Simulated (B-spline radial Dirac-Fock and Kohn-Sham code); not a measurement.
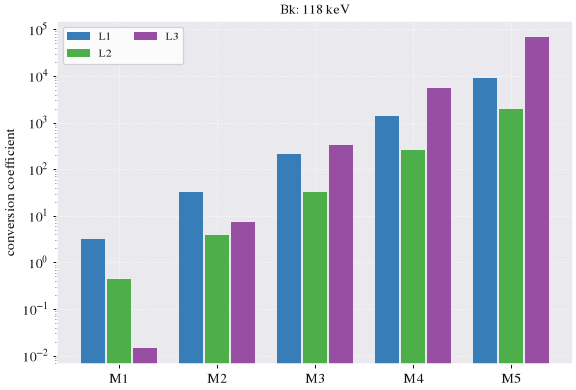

Internal conversion coefficients by shell for magnetic multipoles at a transition energy of 118 keV (K and L shells). Species: berkelium (Z = 97). Level of theory: a Dirac–Hartree–Slater potential of the neutral atom, no hole, surface-current nucleus; calculated with a B-spline radial atomic code.

What are the L1 : L2 : L3 ratios for M5?

Answer. 0.127 : 0.0277 : 1.
